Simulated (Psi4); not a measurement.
Run report: P2H4, single-point calculation

System: P2H4.
Method: MP2/cc-pVTZ, RHF (Psi4 1.11).

The geometry comes from this level: GFN2-xTB.

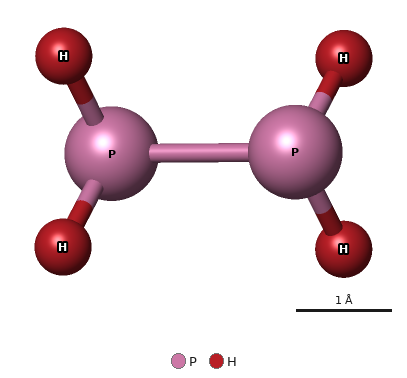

*The structure as given in the input (ball-and-stick view, seen at a tilt).*

The input (input.inp):
```
memory 1.6 GB

molecule system {
  0 1
  P     -0.283120    -0.174900    -1.025310
  P      0.283570     0.173040     1.022920
  H     -1.638040     0.064280    -0.786220
  H     -0.441740    -1.549570    -0.845880
  H      1.639250    -0.062150     0.789640
  H      0.440080     1.549300     0.844850
  symmetry c1
}

set globals {
  basis           cc-pVTZ
  puream          true
  scf_type        df
  num_frozen_docc 10
  df_basis_scf    cc-pvdz-jkfit
}

E, wfn = energy('mp2', return_wfn=True)
print_variables()
```

Run on 1 thread of AMD EPYC (Zen 3), 16 GiB of memory available, shared host.

Launch command:
```bash
psi4 -n 1 input.inp input.out
```

What the program printed:
```
Psi4 1.11 release

   => Loading Basis Set <=

    Name: CC-PVTZ
    Role: ORBITAL
    Keyword: BASIS

         ---------------------------------------------------------
                                   SCF
                              RHF Reference
                        1 Threads,   1525 MiB Core
         ---------------------------------------------------------

  ==> Geometry <==

    Molecular point group: c1
    Full point group: C1

    Geometry (in Angstrom), charge = 0, multiplicity = 1:

       Center              X                  Y                   Z               Mass
    ------------   -----------------  -----------------  -----------------  -----------------
         P           -0.283324378781    -0.174055234373    -1.024224521586    30.973761998420
         P            0.283365621219     0.173884765627     1.024005478414    30.973761998420
         H           -1.638244378781     0.065124765627    -0.785134521586     1.007825032230
         H           -0.441944378781    -1.548725234373    -0.844794521586     1.007825032230
         H            1.639045621219    -0.061305234373     0.790725478414     1.007825032230
         H            0.439875621219     1.550144765627     0.845935478414     1.007825032230

  Running in c1 symmetry.

  Rotational constants: A =      2.23565  B =      0.20788  C =      0.20635 [cm^-1]
  Rotational constants: A =  67023.20662  B =   6232.11898  C =   6186.35603 [MHz]
  Nuclear repulsion =   91.209731348264143

  Charge       = 0
  Multiplicity = 1
  Electrons    = 34
  Nalpha       = 17
  Nbeta        = 17

  ==> Algorithm <==

  SCF Algorithm Type is DF.
  DIIS enabled.
  MOM disabled.
  Fractional occupation disabled.
  Guess Type is SAD.
  Energy threshold   = 1.00e-08
  Density threshold  = 1.00e-08
  Integral threshold = 1.00e-12

  ==> Primary Basis <==

  Basis Set: CC-PVTZ
    Blend: CC-PVTZ
    Number of shells: 48
    Number of basis functions: 124
    Number of Cartesian functions: 138
    Spherical Harmonics?: true
    Max angular momentum: 3

   => Loading Basis Set <=

    Name: CC-PVDZ-JKFIT
    Role: JKFIT
    Keyword: DF_BASIS_SCF

  ==> Integral Setup <==

  DFHelper Memory: AOs need 0.039 GiB; user supplied 1.118 GiB.
  SCF_SUBTYPE=INCORE selected. In-core MEM_DF algorithm will be used.
  Using in-core AOs.

  ==> MemDFJK: Density-Fitted J/K Matrices <==

    J tasked:                   Yes
    K tasked:                   Yes
    wK tasked:                   No
    Memory [MiB]:              1144
    Algorithm:                 Core
    Schwarz Cutoff:           1E-12
    Mask sparsity (%):       0.3382
    Fitting Condition:        1E-10

   => Auxiliary Basis Set <=

  Basis Set: CC-PVDZ-JKFIT
    Blend: CC-PVDZ-JKFIT
    Number of shells: 108
    Number of basis functions: 316
    Number of Cartesian functions: 360
    Spherical Harmonics?: true
    Max angular momentum: 3

  Minimum eigenvalue in the overlap matrix is 2.4010113570E-03.
  Reciprocal condition number of the overlap matrix is 4.3378819974E-04.
    Using symmetric orthogonalization.

  ==> Pre-Iterations <==

  SCF Guess: Superposition of Atomic Densities via on-the-fly atomic UHF (no occupation information).

   -------------------------
    Irrep   Nso     Nmo
   -------------------------
     A        124     124
   -------------------------
    Total     124     124
   -------------------------

  ==> Iterations <==

                           Total Energy        Delta E     RMS |[F,P]|

   @DF-RHF iter SAD:  -683.51446104897980   -6.83514e+02   0.00000e+00
   @DF-RHF iter   1:  -683.77536488773285   -2.60904e-01   1.82784e-03 DIIS/ADIIS
   @DF-RHF iter   2:  -683.81646146726416   -4.10966e-02   5.59695e-04 DIIS/ADIIS
   @DF-RHF iter   3:  -683.82098381834248   -4.52235e-03   1.96832e-04 DIIS/ADIIS
   @DF-RHF iter   4:  -683.82205111723283   -1.06730e-03   4.08210e-05 DIIS
   @DF-RHF iter   5:  -683.82208999336160   -3.88761e-05   1.01610e-05 DIIS
   @DF-RHF iter   6:  -683.82209261136506   -2.61800e-06   1.85951e-06 DIIS
   @DF-RHF iter   7:  -683.82209271140152   -1.00036e-07   4.21480e-07 DIIS
   @DF-RHF iter   8:  -683.82209271633337   -4.93185e-09   8.69171e-08 DIIS
   @DF-RHF iter   9:  -683.82209271660622   -2.72848e-10   1.78680e-08 DIIS
   @DF-RHF iter  10:  -683.82209271661907   -1.28466e-11   3.72051e-09 DIIS
  Energy and wave function converged.

  ==> Post-Iterations <==

    Orbital Energies [Eh]
    ---------------------

    Doubly Occupied:

       1A    -79.943851     2A    -79.943784     3A     -7.488754
       4A     -7.488547     5A     -5.382060     6A     -5.381944
       7A     -5.381856     8A     -5.381652     9A     -5.380921
      10A     -5.380737    11A     -0.920712    12A     -0.781044
      13A     -0.561656    14A     -0.500522    15A     -0.465950
      16A     -0.452576    17A     -0.338081

    Virtual:

      18A      0.118813    19A      0.125780    20A      0.138713
      21A      0.164532    22A      0.185492    23A      0.280770
      24A      0.285447    25A      0.323880    26A      0.346791
      27A      0.361251    28A      0.361732    29A      0.376352
      30A      0.416020    31A      0.450444    32A      0.477314
      33A      0.482772    34A      0.526941    35A      0.534807
      36A      0.596802    37A      0.644280    38A      0.685357
      39A      0.711494    40A      0.716554    41A      0.773492
      42A      0.779220    43A      0.783819    44A      0.950193
      45A      0.975395    46A      1.047454    47A      1.054722
      48A      1.104991    49A      1.106166    50A      1.155717
      51A      1.159007    52A      1.185965    53A      1.259887
      54A      1.327451    55A      1.399661    56A      1.445951
      57A      1.458955    58A      1.503753    59A      1.522736
      60A      1.523092    61A      1.622156    62A      1.635012
      63A      1.655464    64A      1.669297    65A      1.698643
      66A      1.719482    67A      1.756752    68A      1.789871
      69A      1.822150    70A      1.832783    71A      1.839969
      72A      1.909993    73A      1.975831    74A      1.991178
      75A      1.996448    76A      2.049977    77A      2.092040
      78A      2.155025    79A      2.257246    80A      2.342608
      81A      2.400178    82A      2.481118    83A      2.547073
      84A      2.719679    85A      2.732206    86A      2.938257
      87A      2.942380    88A      3.113142    89A      3.162221
      90A      3.295393    91A      3.489022    92A      3.492647
      93A      3.530741    94A      3.599814    95A      3.601756
      96A      3.646978    97A      3.679482    98A      3.728114
      99A      3.882164   100A      3.894098   101A      3.918480
     102A      3.978962   103A      3.983655   104A      4.051886
     105A      4.083810   106A      4.084450   107A      4.119541
     108A      4.202987   109A      4.257902   110A      4.279436
     111A      4.292109   112A      4.338938   113A      4.363827
     114A      4.365912   115A      4.541146   116A      4.541519
     117A      4.555319   118A      4.563527   119A      4.614334
     120A      4.668665   121A      5.091263   122A      5.113809
     123A      5.892992   124A      6.067123

    Final Occupation by Irrep:
              A
    DOCC [    17 ]
    NA   [    17 ]
    NB   [    17 ]

  @DF-RHF Final Energy:  -683.82209271661907

   => Energetics <=

    Nuclear Repulsion Energy =             91.2097313482641425
    One-Electron Energy =               -1127.7143621050358888
    Two-Electron Energy =                 352.6825380401527354
    Total Energy =                       -683.8220927166190677

Computation Completed

Properties will be evaluated at   0.000000,   0.000000,   0.000000 [a0]

Properties computed using the SCF density matrix

 Multipole Moments:

 ------------------------------------------------------------------------------------
     Multipole            Electronic (a.u.)      Nuclear  (a.u.)        Total (a.u.)
 ------------------------------------------------------------------------------------

 L = 1.  Multiply by 2.5417464519 to convert [e a0] to [Debye]
 Dipole X            :          0.0016977           -0.0012262            0.0004715
 Dipole Y            :         -0.0058546            0.0050683           -0.0007863
 Dipole Z            :         -0.0073381            0.0065125           -0.0008256
 Magnitude           :                                                    0.0012338

 ------------------------------------------------------------------------------------

	total time  =          2 seconds =       0.03 minutes

  //>>>>>>>>>>>>>>>>>>>>>>>>>>>>>>>>>>>//
  //               DFMP2               //
  //<<<<<<<<<<<<<<<<<<<<<<<<<<<<<<<<<<<//

   => Loading Basis Set <=

    Name: (CC-PVTZ AUX)
    Role: RIFIT
    Keyword: DF_BASIS_MP2

	 --------------------------------------------------------
	                          DF-MP2
	      2nd-Order Density-Fitted Moller-Plesset Theory
	              RMP2 Wavefunction,   1 Threads

	 --------------------------------------------------------

   => Auxiliary Basis Set <=

  Basis Set: (CC-PVTZ AUX)
    Blend: CC-PVTZ-RI
    Number of shells: 104
    Number of basis functions: 364
    Number of Cartesian functions: 452
    Spherical Harmonics?: true
    Max angular momentum: 4

	 --------------------------------------------------------
	                 NBF =   124, NAUX =   364
	 --------------------------------------------------------
	   CLASS    FOCC     OCC    AOCC    AVIR     VIR    FVIR
	   PAIRS      10      17       7     107     107       0
	 --------------------------------------------------------

	-----------------------------------------------------------
	 ==================> DF-MP2 Energies <====================
	-----------------------------------------------------------
	 Reference Energy          =    -683.8220927166190677 [Eh]
	 Singles Energy            =      -0.0000000000000000 [Eh]
	 Same-Spin Energy          =      -0.0614098317925682 [Eh]
	 Opposite-Spin Energy      =      -0.2580974575921988 [Eh]
	 Correlation Energy        =      -0.3195072893847670 [Eh]
	 Total Energy              =    -684.1416000060038414 [Eh]
	-----------------------------------------------------------
	 ================> DF-SCS-MP2 Energies <==================
	-----------------------------------------------------------
	 SCS Same-Spin Scale       =       0.3333333333333333 [-]
	 SCS Opposite-Spin Scale   =       1.2000000000000000 [-]
	 SCS Same-Spin Energy      =      -0.0204699439308561 [Eh]
	 SCS Opposite-Spin Energy  =      -0.3097169491106385 [Eh]
	 SCS Correlation Energy    =      -0.3301868930414946 [Eh]
	 SCS Total Energy          =    -684.1522796096605816 [Eh]
	-----------------------------------------------------------

	total time  =          0 seconds =       0.00 minutes

  Variable Map:
  ----------------------------------------------------------------------------
  "CURRENT CORRELATION ENERGY"           =>      -0.319507289385
  "CURRENT ENERGY"                       =>    -684.141600006004
  "CURRENT REFERENCE ENERGY"             =>    -683.822092716619
  "CUSTOM SCS-MP2 CORRELATION ENERGY"    =>      -0.330186893041
  "CUSTOM SCS-MP2 TOTAL ENERGY"          =>    -684.152279609661
  "DD SOLVATION ENERGY"                  =>       0.000000000000
  "HF KINETIC ENERGY"                    =>     684.005197126191
  "HF POTENTIAL ENERGY"                  =>   -1367.827289842810
  "HF TOTAL ENERGY"                      =>    -683.822092716619
  "HF VIRIAL RATIO"                      =>       1.999732305529
  "MP2 CORRELATION ENERGY"               =>      -0.319507289385
  "MP2 DOUBLES ENERGY"                   =>      -0.319507289385
  "MP2 OPPOSITE-SPIN CORRELATION ENERGY" =>      -0.258097457592
  "MP2 SAME-SPIN CORRELATION ENERGY"     =>      -0.061409831793
  "MP2 SINGLES ENERGY"                   =>      -0.000000000000
  "MP2 TOTAL ENERGY"                     =>    -684.141600006004
  "NUCLEAR REPULSION ENERGY"             =>      91.209731348264
  "ONE-ELECTRON ENERGY"                  =>   -1127.714362105036
  "PCM POLARIZATION ENERGY"              =>       0.000000000000
  "PE ENERGY"                            =>       0.000000000000
  "SCF ITERATION ENERGY"                 =>    -683.822092716619
  "SCF ITERATIONS"                       =>      10.000000000000
  "SCF TOTAL ENERGY"                     =>    -683.822092716619
  "SCS-MP2 CORRELATION ENERGY"           =>      -0.330186893041
  "SCS-MP2 TOTAL ENERGY"                 =>    -684.152279609661
  "TWO-ELECTRON ENERGY"                  =>     352.682538040153

  Array Variable Map:
  ----------------------------------------------------------------------------
  "CURRENT DIPOLE"                       =>       0.000471532722 ... -0.000825625337 1 by 3
  "SCF DIPOLE"                           =>       0.000471532722 ... -0.000825625337 1 by 3
  "SCF TOTAL ENERGIES"                   =>    -683.514461048980 ... -683.822092716619 1 by 11

    Psi4 run time: 0:00:02.59
```

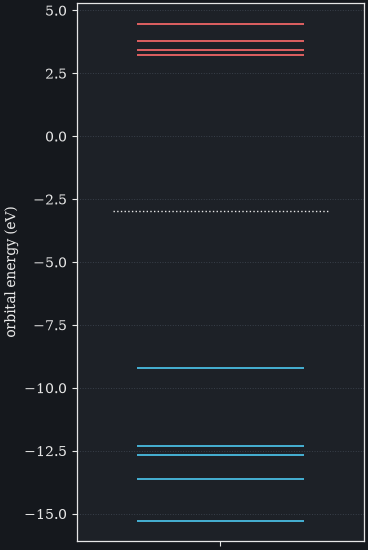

*Orbital energies near the frontier (SCF reference); the dotted line parts filled from empty levels, and levels within 0.02 eV of each other stand side by side.*

Highest filled −9.20 eV, lowest empty 3.23 eV, 12.43 eV apart.

Summary:

| quantity | value |
| --- | --- |
| outcome | converged |
| total energy | −684.141600 hartree |
| SCF energy | −683.822093 hartree |
| MP2 energy | −684.141600 hartree |
| correlation energy | −0.319507 hartree |
| basis functions | 124 |
| HOMO of the SCF reference | −9.20 eV |
| LUMO of the SCF reference | 3.23 eV |
| wall time | 3.6 s |
| peak memory | 0.3 GiB |
